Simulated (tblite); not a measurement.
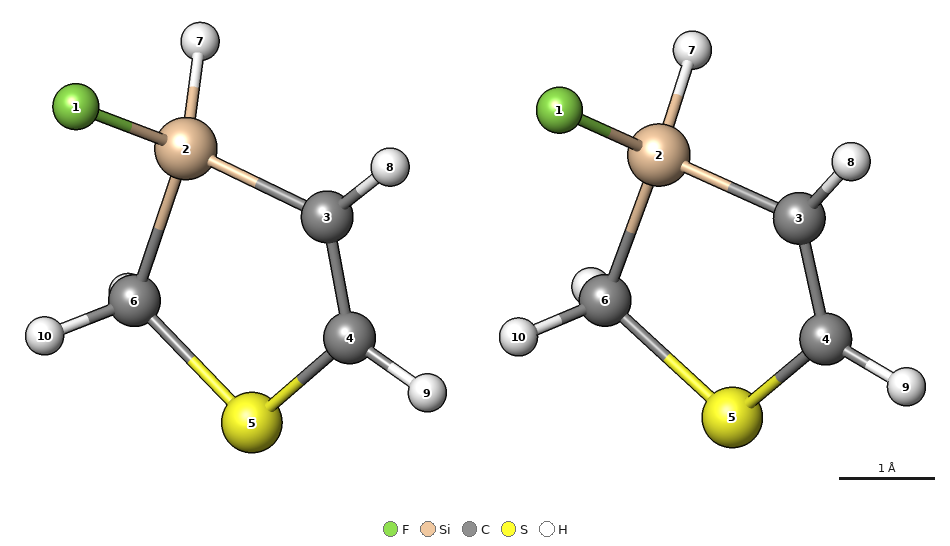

Two geometries of C$_{3}$H$_{5}$FSSi, drawn at one scale. One is the start of a relaxation, the other its converged end. Style: ball-and-stick. Shown at a tilt.

All numbers below come from GFN2-xTB geometry optimisation, gas phase (tblite). 

### Which of the two is the end point?

The left one is the relaxed one. Over 49 geometry steps the energy falls by 18.1 kJ/mol. An H atom moves most after the best rigid fit: 0.21 Å. By element the largest moves are H 0.21 Å, S 0.13 Å, F 0.11 Å, Si 0.07 Å, C 0.05 Å. Some distances before and after: C–Si 1.854 → 1.909 Å, H–Si 1.491 → 1.452 Å, F–Si 1.590 → 1.617 Å, C–S 1.849 → 1.826 Å. Bond angles that change, for instance: C–Si–H 111.5° → 119.7°, F–Si–H 111.2° → 104.5°, S–C–H 119.8° → 113.2°.

Timing: the GFN2-xTB geometry optimisation behind this (11 atoms in its input) took 0.46 s of wall time on one thread of Arm Neoverse N1, with a peak memory of 0.18 GiB. The host was shared with other jobs.
